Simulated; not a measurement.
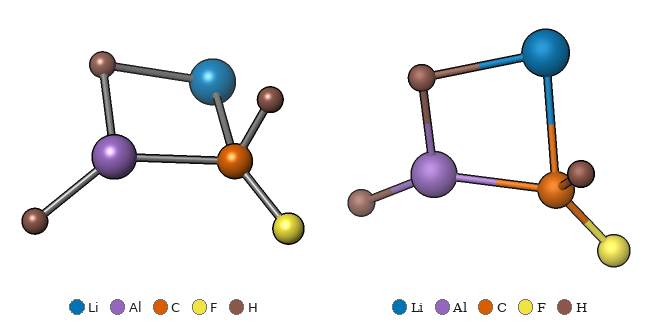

The same structure drawn twice, from different directions.

The computed structure is the end point of a PBE0-D4/def2-TZVP optimisation. No frequency run is at hand to confirm it as a minimum.

Identify the structure.

The molecule is CH₃AlFLi. This geometry has C1 symmetry. Coordination, clear cases only: 1 Li bent.

The parts below concern this one geometry. Atoms keep their numbers from picture to picture.

**Charges**

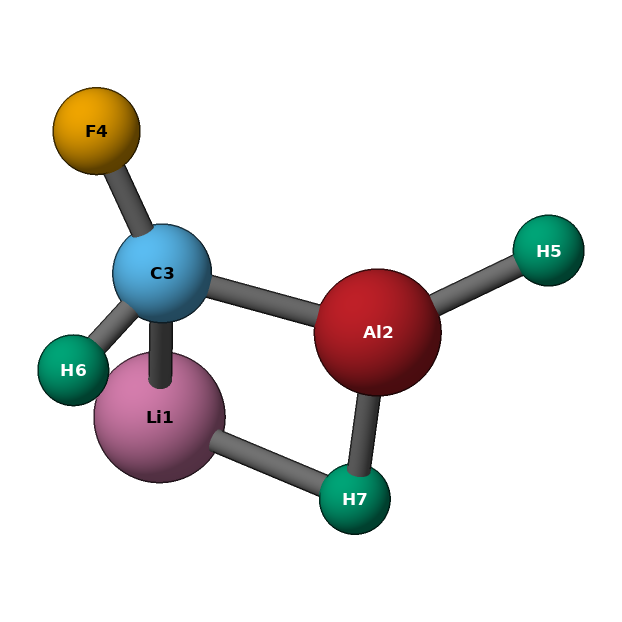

The questions are on Mulliken charges. No frequency run is at hand to confirm it as a minimum. Properties computed with RKS PBE0-D4/def2-TZVP.

**Which atom carries the highest charge (most positive or least negative)?**

Li1 (0.67 e).

**And the lowest?**

C3 (−0.38 e).

Give the Mulliken charges atom by atom.

| atom | value (e) |
| --- | --- |
| Li1 | 0.67 |
| Al2 | 0.17 |
| C3 | −0.38 |
| F4 | −0.22 |
| H5 | −0.11 |
| H6 | 0.10 |
| H7 | −0.24 |

**Dipole moment**

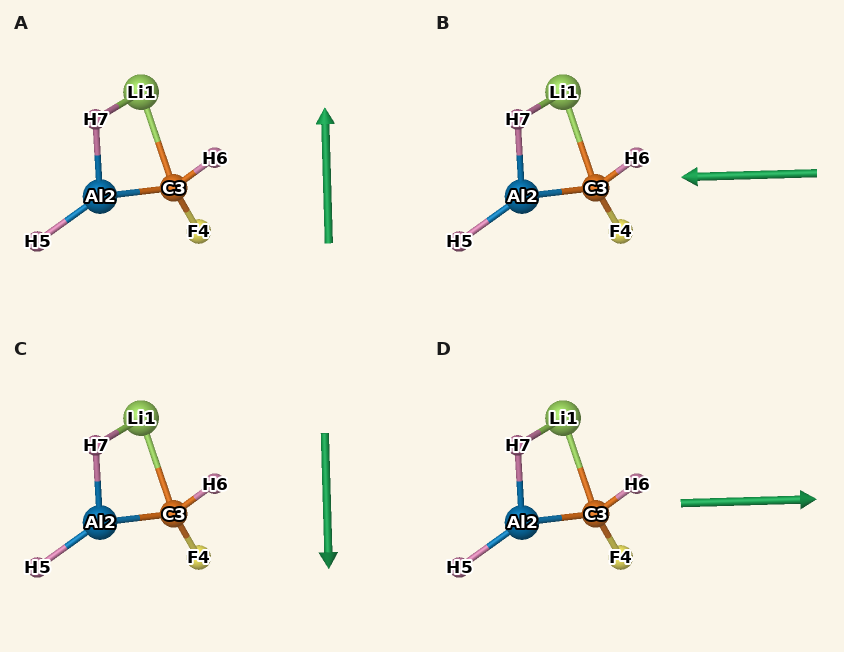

The same molecule four times, each with an arrow. No frequency run is at hand to confirm it as a minimum. Method: RKS PBE0-D4/def2-TZVP.

**Which arrow points along the dipole moment, from the negative to the positive end?**

A. The dipole moment is 5.30 D; it points from the side of F4, H5 to the side of Li1 (the outermost atoms at the two ends).

**Electronic properties**

No frequency run is at hand to confirm it as a minimum. Level of theory: RKS PBE0-D4/def2-TZVPP.

Predict the main results.

- HOMO energy (Kohn–Sham orbital): −5.11 eV
- LUMO energy (Kohn–Sham orbital): −1.18 eV
- HOMO–LUMO gap: 3.93 eV
- dispersion correction: −8.8 kJ/mol

Mulliken values depend strongly on the basis set and can even reverse the polarity of a bond.

Wall times with 7 atoms in the input: PBE0-D4/def2-TZVPP, 1.9 s; PBE0-D4/def2-TZVP, 14 s. They ran on 2 threads of Arm Neoverse V2. Launch command: `dft run in.yaml --threads 2 --pin off --events-out ev --progress --plain --max-ram 4352MiB`. This isn't a like-for-like benchmark. The hosts were shared, and the program was a development build.
